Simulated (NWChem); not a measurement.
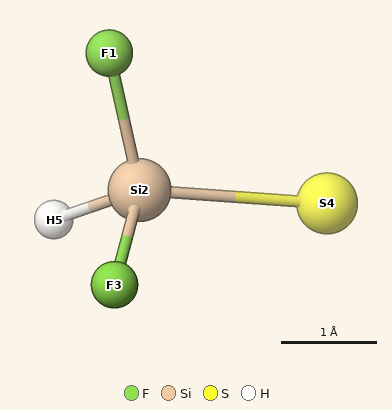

**Figure 1.** The structure (ball-and-stick view, seen at a tilt; atoms are numbered from 1 in the order of the input). Bond lengths as drawn: F–Si 1.58 Å, H–Si 1.47 Å and S–Si 2.10 Å.

**Run report: SiHSF2, single-point calculation**

System: SiHSF2, multiplicity 2, SMILES F[SiH](F)[S].
Method: SVWN5/STO-3G, UKS (NWChem 7.3.0).

The geometry comes from this level: PBE0-D4/def2-TZVP.

The input:
```
start f2hssi
title "F2HSSi"
memory 2200 mb

geometry noautosym nocenter noautoz
  F    -0.294700   -0.440200    1.515400
  Si    0.087400    0.010000    0.046800
  F     0.080600    1.592500    0.075600
  S    -1.256200   -0.752800   -1.380300
  H     1.432800   -0.483300   -0.298900
end

basis "ao basis" spherical bse
  * library STO-3G
end

dft
  xc slater vwn_5
  mult 2
  grid fine
  convergence energy 1e-08
  maxiter 100
  mulliken
  print low
end

task dft energy
```

Command:
```bash
nwchem f2hssi.nw > f2hssi.out
```

What the program printed:
```
Northwest Computational Chemistry Package (NWChem) 7.3.0
             --------------------------------------------------------

           Job information
           ---------------

    nwchem branch   = 7.3.0
    use scalapack   = T
    input           = f2hssi.nw
    prefix          = f2hssi.
    data base       = ./f2hssi.db
    status          = startup
    nproc           =        1

           Memory information
           ------------------

    heap     =     72089596 doubles =      550.0 Mbytes
    stack    =     72089601 doubles =      550.0 Mbytes
    global   =    144179200 doubles =     1100.0 Mbytes (distinct from heap & stack)
    total    =    288358397 doubles =     2200.0 Mbytes
    verify   = yes
    hardfail = no

           Directory information
           ---------------------

  0 permanent = .
  0 scratch   = .

                                NWChem Input Module
                                -------------------

                                      F2HSSi
                                      ------

 Scaling coordinates for geometry "geometry" by  1.889725989
 (inverse scale =  0.529177249)

                             Geometry "geometry" -> ""
                             -------------------------

 Output coordinates in angstroms (scale by  1.889725989 to convert to a.u.)

  No.       Tag          Charge          X              Y              Z
 ---- ---------------- ---------- -------------- -------------- --------------
    1 F                    9.0000    -0.29470000    -0.44020000     1.51540000
    2 Si                  14.0000     0.08740000     0.01000000     0.04680000
    3 F                    9.0000     0.08060000     1.59250000     0.07560000
    4 S                   16.0000    -1.25620000    -0.75280000    -1.38030000
    5 H                    1.0000     1.43280000    -0.48330000    -0.29890000

      Atomic Mass
      -----------

      F                 18.998400
      Si                27.976930
      S                 31.972070
      H                  1.007825

 Effective nuclear repulsion energy (a.u.)     219.0489082352

            Nuclear Dipole moment (a.u.)
            ----------------------------
        X                 Y               Z
 ---------------- ---------------- ----------------
   -36.6034254810    -3.8123332094   -14.0019247124

            XYZ format geometry
            -------------------
     5
 geometry
 F                    -0.29470000    -0.44020000     1.51540000
 Si                    0.08740000     0.01000000     0.04680000
 F                     0.08060000     1.59250000     0.07560000
 S                    -1.25620000    -0.75280000    -1.38030000
 H                     1.43280000    -0.48330000    -0.29890000

 ==============================================================================
                                internuclear distances
 ------------------------------------------------------------------------------
       center one      |      center two      | atomic units |  angstroms
 ------------------------------------------------------------------------------
    2 Si               |   1 F                |     2.99118  |     1.58287
    3 F                |   2 Si               |     2.99101  |     1.58278
    4 S                |   2 Si               |     3.97460  |     2.10327
    5 H                |   2 Si               |     2.78563  |     1.47409
 ------------------------------------------------------------------------------
                         number of included internuclear distances:          4
 ==============================================================================

 ==============================================================================
                                 internuclear angles
 ------------------------------------------------------------------------------
        center 1       |       center 2       |       center 3       |  degrees
 ------------------------------------------------------------------------------
    1 F                |   2 Si               |   3 F                |   105.45
    1 F                |   2 Si               |   4 S                |   111.85
    1 F                |   2 Si               |   5 H                |   110.04
    3 F                |   2 Si               |   4 S                |   111.85
    3 F                |   2 Si               |   5 H                |   110.05
    4 S                |   2 Si               |   5 H                |   107.61
 ------------------------------------------------------------------------------
                            number of included internuclear angles:          6
 ==============================================================================

 Summary of "ao basis" -> "" (spherical)
 ------------------------------------------------------------------------------
       Tag                 Description            Shells   Functions and Types
 ---------------- ------------------------------  ------  ---------------------
 *                           STO-3G                   on all atoms

                                 NWChem DFT Module
                                 -----------------

                                      F2HSSi

                      Basis "ao basis" -> "ao basis" (spherical)
                      -----
  [basis functions not shown]

 Summary of "ao basis" -> "ao basis" (spherical)
 ------------------------------------------------------------------------------
       Tag                 Description            Shells   Functions and Types
 ---------------- ------------------------------  ------  ---------------------
 F                           STO-3G                  3        5   2s1p
 Si                          STO-3G                  5        9   3s2p
 S                           STO-3G                  5        9   3s2p
 H                           STO-3G                  1        1   1s

  Caching 1-el integrals
   Time after variat. SCF:      0.1

     ---------------------------------------------
      Total Density - Mulliken Population Analysis
     ---------------------------------------------

    Atom       Charge   Shell Charges
 -----------   ------   -------------------------------------------------------
    1 F    9     9.57   2.00  1.94  5.64
    2 Si  14    12.38   2.00  1.99  5.87  1.06  1.46
    3 F    9     9.57   2.00  1.94  5.64
    4 S   16    16.31   2.00  2.00  5.97  1.94  4.40
    5 H    1     1.17   1.17

     --------------------------------------------
      Spin Density - Mulliken Population Analysis
     --------------------------------------------

    Atom       Charge   Shell Charges
 -----------   ------   -------------------------------------------------------
    1 F    9     0.00   0.00  0.00  0.00
    2 Si  14     0.01   0.00  0.00  0.00  0.00  0.00
    3 F    9     0.00   0.00  0.00  0.00
    4 S   16     0.96   0.00  0.00  0.02  0.00  0.94
    5 H    1     0.03   0.03
   Time prior to 1st pass:      0.1

           Memory utilization after 1st SCF pass:
           Heap Space remaining (MW):       37.01            37009588
          Stack Space remaining (MW):       72.09            72089172

   convergence    iter        energy       DeltaE   RMS-Dens  Diis-err    time
 ---------------- ----- ----------------- --------- --------- ---------  ------
 d= 0,ls=0.0,diis     1   -873.1893510770 -1.09D+03  5.51D-02  2.37D-01     0.2
                                                     7.58D-02  2.50D-01
 d= 0,ls=0.5,diis     2   -872.1394023999  1.05D+00  1.90D-02  1.80D+00     0.3
                                                     1.92D-02  1.70D+00
 d= 0,ls=0.5,diis     3   -872.8572003319 -7.18D-01  1.26D-02  5.67D-01     0.5
                                                     1.66D-02  5.87D-01
 d= 0,ls=0.5,diis     4   -873.1862215248 -3.29D-01  5.59D-03  1.25D-01     0.6
                                                     1.01D-02  1.88D-01
 d= 0,ls=0.5,diis     5   -873.2869331927 -1.01D-01  1.93D-03  3.61D-02     0.7
                                                     8.24D-03  8.59D-02
 d= 0,ls=0.5,diis     6   -873.3373761132 -5.04D-02  2.82D-03  1.16D-02     0.8
                                                     5.44D-03  3.71D-02
  Resetting Diis
 d= 0,ls=0.5,diis     7   -873.3569035105 -1.95D-02  2.10D-03  6.38D-03     0.9
                                                     4.21D-03  2.42D-02
 d= 0,ls=0.5,diis     8   -873.3682821957 -1.14D-02  3.37D-03  4.57D-03     1.0
                                                     7.76D-03  1.72D-02
 d= 0,ls=0.5,diis     9   -873.3826097632 -1.43D-02  1.68D-03  3.11D-03     1.1
                                                     3.53D-03  3.83D-03
 d= 0,ls=0.5,diis    10   -873.3877917834 -5.18D-03  2.35D-03  1.64D-03     1.3
                                                     2.54D-03  1.98D-03
 d= 0,ls=0.5,diis    11   -873.3908806328 -3.09D-03  1.30D-03  8.89D-05     1.4
                                                     1.84D-03  1.04D-03
 d= 0,ls=0.5,diis    12   -873.3922062639 -1.33D-03  8.53D-04  8.80D-05     1.5
                                                     1.45D-03  1.01D-03
 d= 0,ls=0.5,diis    13   -873.3930365491 -8.30D-04  4.89D-04  2.02D-04     1.6
                                                     1.20D-03  9.65D-04
 d= 0,ls=0.5,diis    14   -873.3936848998 -6.48D-04  2.79D-04  2.46D-04     1.7
                                                     1.03D-03  8.26D-04
 d= 0,ls=0.5,diis    15   -873.3942106317 -5.26D-04  1.72D-04  2.34D-04     1.9
                                                     8.95D-04  6.60D-04
 d= 0,ls=0.5,diis    16   -873.3946263238 -4.16D-04  1.25D-04  1.98D-04     2.0
                                                     7.76D-04  5.09D-04
 d= 0,ls=0.5,diis    17   -873.3949465047 -3.20D-04  7.70D-05  1.59D-04     2.1
                                                     6.78D-04  3.88D-04
 d= 0,ls=0.5,diis    18   -873.3951949276 -2.48D-04  6.69D-05  1.23D-04     2.2
                                                     5.87D-04  2.91D-04
 d= 0,ls=0.5,diis    19   -873.3953793225 -1.84D-04  3.94D-05  9.88D-05     2.3
                                                     5.15D-04  2.23D-04
 d= 0,ls=0.5,diis    20   -873.3955229335 -1.44D-04  2.59D-05  7.68D-05     2.4
                                                     4.51D-04  1.69D-04
 d= 0,ls=0.5,diis    21   -873.3956337425 -1.11D-04  1.64D-05  5.88D-05     2.6
                                                     3.95D-04  1.27D-04
 d= 0,ls=0.5,diis    22   -873.3957180191 -8.43D-05  7.92D-06  4.51D-05     2.7
                                                     3.47D-04  9.55D-05
 d= 0,ls=0.5,diis    23   -873.3957831343 -6.51D-05  4.35D-06  3.38D-05     2.8
                                                     3.04D-04  7.15D-05
 d= 0,ls=0.5,diis    24   -873.3958326865 -4.96D-05  2.72D-06  2.54D-05     2.9
                                                     2.66D-04  5.35D-05
 d= 0,ls=0.5,diis    25   -873.3958702853 -3.76D-05  2.57D-06  1.92D-05     3.0
                                                     2.33D-04  4.04D-05
 d= 0,ls=0.5,diis    26   -873.3958988591 -2.86D-05  1.67D-06  1.45D-05     3.2
                                                     2.04D-04  3.05D-05
 d= 0,ls=0.5,diis    27   -873.3959208397 -2.20D-05  1.14D-06  1.09D-05     3.3
                                                     1.79D-04  2.30D-05
 d= 0,ls=0.5,diis    28   -873.3959375897 -1.67D-05  8.70D-07  8.21D-06     3.4
                                                     1.57D-04  1.74D-05
 d= 0,ls=0.5,diis    29   -873.3959503589 -1.28D-05  1.03D-06  6.20D-06     3.5
                                                     1.38D-04  1.31D-05
 d= 0,ls=0.5,diis    30   -873.3959601168 -9.76D-06  6.84D-07  4.68D-06     3.6
                                                     1.21D-04  9.96D-06
 d= 0,ls=0.5,diis    31   -873.3959675583 -7.44D-06  7.74D-07  3.55D-06     3.8
                                                     1.06D-04  7.56D-06
 d= 0,ls=0.5,diis    32   -873.3959732685 -5.71D-06  5.77D-07  2.68D-06     3.9
                                                     9.27D-05  5.73D-06
 d= 0,ls=0.5,diis    33   -873.3959776313 -4.36D-06  3.75D-07  2.02D-06     4.0
                                                     8.11D-05  4.35D-06
 d= 0,ls=0.5,diis    34   -873.3959809566 -3.33D-06  2.05D-07  1.54D-06     4.1
                                                     7.11D-05  3.31D-06
 d= 0,ls=0.5,diis    35   -873.3959834993 -2.54D-06  3.95D-07  1.17D-06     4.2
                                                     6.23D-05  2.52D-06
 d= 0,ls=0.5,diis    36   -873.3959854518 -1.95D-06  3.00D-07  8.87D-07     4.4
                                                     5.46D-05  1.92D-06
 d= 0,ls=0.5,diis    37   -873.3959869455 -1.49D-06  2.70D-07  6.72D-07     4.5
                                                     4.78D-05  1.46D-06
 d= 0,ls=0.5,diis    38   -873.3959880890 -1.14D-06  1.29D-07  5.09D-07     4.6
                                                     4.19D-05  1.11D-06
 d= 0,ls=0.5,diis    39   -873.3959889622 -8.73D-07  1.23D-07  3.87D-07     4.7
                                                     3.67D-05  8.47D-07
 d= 0,ls=0.5,diis    40   -873.3959896311 -6.69D-07  8.44D-08  2.95D-07     4.8
                                                     3.22D-05  6.47D-07
 d= 0,ls=0.5,diis    41   -873.3959901434 -5.12D-07  7.60D-08  2.25D-07     5.0
                                                     2.82D-05  4.94D-07
 d= 0,ls=0.5,diis    42   -873.3959905358 -3.92D-07  4.93D-08  1.72D-07     5.1
                                                     2.47D-05  3.77D-07
 d= 0,ls=0.5,diis    43   -873.3959908362 -3.00D-07  2.91D-08  1.31D-07     5.2
                                                     2.16D-05  2.89D-07
 d= 0,ls=0.5,diis    44   -873.3959910664 -2.30D-07  2.93D-08  1.00D-07     5.3
                                                     1.89D-05  2.21D-07
 d= 0,ls=0.5,diis    45   -873.3959912429 -1.77D-07  3.30D-08  7.66D-08     5.5
                                                     1.66D-05  1.69D-07
 d= 0,ls=0.5,diis    46   -873.3959913783 -1.35D-07  2.59D-08  5.85D-08     5.6
                                                     1.45D-05  1.29D-07
 d= 0,ls=0.5,diis    47   -873.3959914821 -1.04D-07  8.42D-09  4.47D-08     5.7
                                                     1.27D-05  9.89D-08
 d= 0,ls=0.5,diis    48   -873.3959915615 -7.94D-08  1.66D-08  3.43D-08     5.8
                                                     1.11D-05  7.58D-08
 d= 0,ls=0.5,diis    49   -873.3959916225 -6.10D-08  1.80D-08  2.62D-08     6.0
                                                     9.76D-06  5.81D-08
 d= 0,ls=0.5,diis    50   -873.3959916693 -4.68D-08  1.14D-08  2.00D-08     6.1
                                                     8.55D-06  4.44D-08
 d= 0,ls=0.5,diis    51   -873.3959917050 -3.58D-08  6.28D-09  1.53D-08     6.2
                                                     7.49D-06  3.41D-08
 d= 0,ls=0.5,diis    52   -873.3959917325 -2.74D-08  1.45D-08  1.18D-08     6.3
                                                     6.56D-06  2.61D-08
 d= 0,ls=0.5,diis    53   -873.3959917536 -2.11D-08  5.09D-09  9.02D-09     6.5
                                                     5.75D-06  2.00D-08
 d= 0,ls=0.5,diis    54   -873.3959917697 -1.62D-08  4.52D-09  6.91D-09     6.6
                                                     5.03D-06  1.54D-08
 d= 0,ls=0.5,diis    55   -873.3959917821 -1.24D-08  5.69D-09  5.29D-09     6.7
                                                     4.41D-06  1.18D-08
 d= 0,ls=0.5,diis    56   -873.3959917916 -9.51D-09  6.62D-09  4.05D-09     6.8
                                                     3.86D-06  9.01D-09

         Total DFT energy =     -873.395991798933
      One electron energy =    -1660.649110170503
           Coulomb energy =      632.726664169056
    Exchange-Corr. energy =      -64.522454032712
 Nuclear repulsion energy =      219.048908235227

 Numeric. integr. density =       48.999999602327

     Total iterative time =      6.9s

     ---------------------------------------------
      Total Density - Mulliken Population Analysis
     ---------------------------------------------

    Atom       Charge   Shell Charges
 -----------   ------   -------------------------------------------------------
    1 F    9     9.20   2.00  1.96  5.24
    2 Si  14    13.38   2.00  1.98  5.87  1.23  2.30
    3 F    9     9.20   2.00  1.96  5.24
    4 S   16    16.10   2.00  2.00  5.96  1.97  4.18
    5 H    1     1.11   1.11

     --------------------------------------------
      Spin Density - Mulliken Population Analysis
     --------------------------------------------

    Atom       Charge   Shell Charges
 -----------   ------   -------------------------------------------------------
    1 F    9     0.03  -0.00 -0.00  0.03
    2 Si  14    -0.02  -0.00 -0.00 -0.00 -0.01 -0.01
    3 F    9     0.03  -0.00 -0.00  0.03
    4 S   16     0.97   0.00  0.00  0.02  0.00  0.95
    5 H    1    -0.00  -0.00

     -------------------------------------------
      Total Density - Lowdin Population Analysis
     -------------------------------------------

    Atom       Charge   Shell Charges
 -----------   ------   -------------------------------------------------------
    1 F    9     9.16   2.00  1.90  5.26
    2 Si  14    13.46   2.00  1.98  5.82  1.19  2.47
    3 F    9     9.16   2.00  1.90  5.26
    4 S   16    16.09   2.00  2.00  5.93  1.93  4.23
    5 H    1     1.14   1.14

     ------------------------------------------
      Spin Density - Lowdin Population Analysis
     ------------------------------------------

    Atom       Charge   Shell Charges
 -----------   ------   -------------------------------------------------------
    1 F    9     0.03  -0.00 -0.00  0.03
    2 Si  14    -0.02  -0.00 -0.00 -0.00 -0.01 -0.01
    3 F    9     0.03  -0.00 -0.00  0.03
    4 S   16     0.97   0.00  0.00  0.04  0.00  0.93
    5 H    1    -0.00  -0.00

     --------------------------
     Expectation value of S2:
     --------------------------
      <S2> =      0.7508 (Exact =     0.7500)

 Task  times  cpu:        7.0s     wall:        7.0s
 Total times  cpu:        7.0s     wall:        7.0s
```

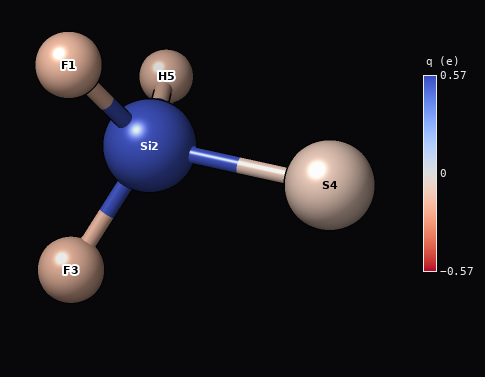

**Figure 2.** Löwdin charges, as the colour of each atom (ball-and-stick view, seen at a tilt; atoms are numbered from 1 in the order of the input). By element: F −0.16, Si +0.54, S −0.09 and H −0.14 e.

Results in brief:

- outcome: converged
- total energy: −873.395992 hartree
- ⟨S²⟩: 0.751
- hardware: 1 thread of Intel Xeon (Sapphire Rapids), 16 GiB of memory available, shared host
- wall time: 7.8 s
- peak memory: 0.11 GiB
